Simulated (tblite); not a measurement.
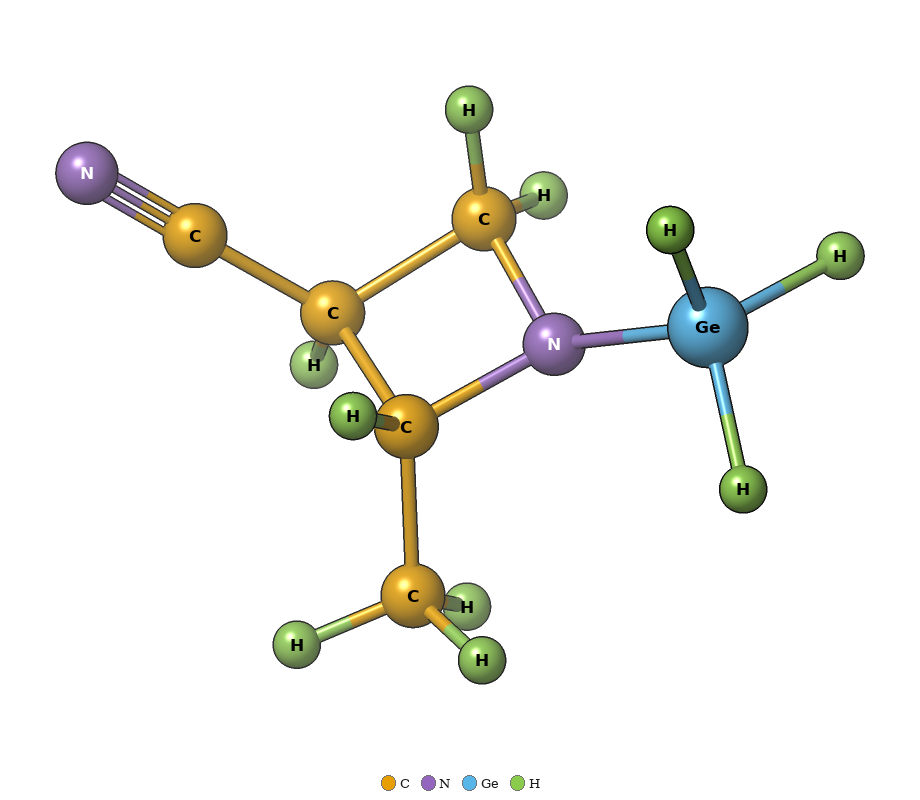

Distant atoms are faded towards the background colour. Computed geometry: GFN2-xTB optimisation. A GFN2-xTB frequency run at this geometry shows a minimum.

**List the symmetry elements and name the point group.**

It has no symmetry element but the identity, so the point group is C1. The group has 1 operation. The geometry is chiral, and symmetry allows a dipole moment.

Timing: the GFN2-xTB harmonic vibrations run behind this (18 atoms in its input) took 0.54 s of wall time on one thread of Arm Neoverse V2, with a peak memory of 0.18 GiB. The host was shared with other jobs, which can slow a run.
